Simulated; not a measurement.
## Run report: Sb$_{2}$Au, single-point calculation

The run: single-point calculation of Sb$_{2}$Au (P-3m1, 3 atoms in the cell). Method and program: DFT, PBE, plane waves, PAW, Ueff = 4 eV on Sb f.

The structure was built on a prototype by a generator; it need not be a known phase.

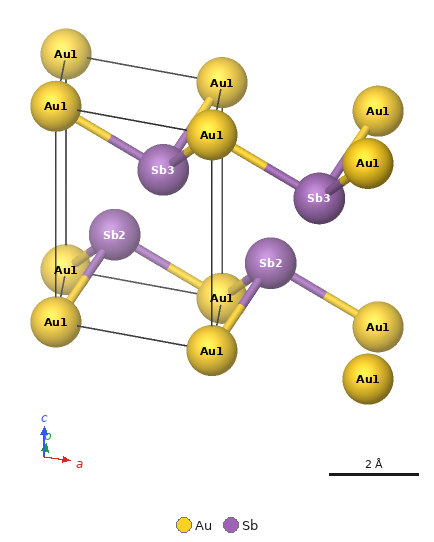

**Figure 1.** The structure as given in the input (ball-and-stick view of the cell of the calculation, repeated 2 × 1 × 1, seen at an oblique angle; atoms are numbered from 1 in the order of the input). An atom can appear more than once, as a periodic image. Near neighbours in the periodic cell (some may lie outside the picture): Au has 6 Sb at 2.82 Å; Sb has 3 Au at 2.82 Å.

## Input
```yaml
crystal:
  lattice:
    - [4.188383196635, 0.0, 0.0]
    - [-2.094191598317, 3.62724624907, 0.0]
    - [0.0, 0.0, 5.0522688914]
  atoms:
    - { symbol: Au, position: [0.0, 0.0, 0.0] }
    - { symbol: Sb, position: [0.3333333333333, 0.6666666666667, 0.2873086958] }
    - { symbol: Sb, position: [0.6666666666667, 0.3333333333333, 0.7126913042] }
basis:
  ecutwfc: 420
  ecutrho_ratio: 4
kpoints:
  mp_grid: { grid: [10, 10, 8] }
hamiltonian:
  xc: pbe
  hubbard: { sites: [{ species: Sb, l: f, u_eff: 4.0 }] }
scf:
  occupations: { method: gaussian, width: 0.05 }
  max_iter: 60
output:
  forces: true
  stress: true
```

Run on 2 threads of Arm Neoverse V2, 24 GiB of memory available, shared host.

Launched with:
```bash
dft run input.yaml --threads 2 --pin off --max-ram 2662MiB --backend cpu --events-out ev --progress --plain --runs-dir out
```

## Log
```
Error: inconsistent input (hamiltonian.hubbard.sites[].l, hamiltonian.hubbard.sites[].shell): the file of Sb doesn't list 4f, and it can't be added: PBE doesn't bind the shell 4f of the free atom, whose level lies at +1.08 eV. Type an atom or ion with it (hamiltonian.pseudopotentials.projection_atoms), take another file or name another shell
```

## Outcome

- outcome: refused by the program
- space group (tolerance 0.01 Å): P-3m1 (164)

## What went wrong

The input was spoiled on purpose: a U on a shell that isn't there (`hamiltonian.hubbard`). The program refused the input: “inconsistent input (hamiltonian.hubbard.sites[].l, hamiltonian.hubbard.sites[].shell): the file of Sb doesn't list 4f, and it can't be added: PBE doesn't bind the shell 4f of the free atom, whose level lies at +1.08 eV …”

Cost: the run behind this (3 atoms in its input) lasted 0.1 s of wall time on 2 threads of Arm Neoverse V2. The machine was shared, and the program was a development build.
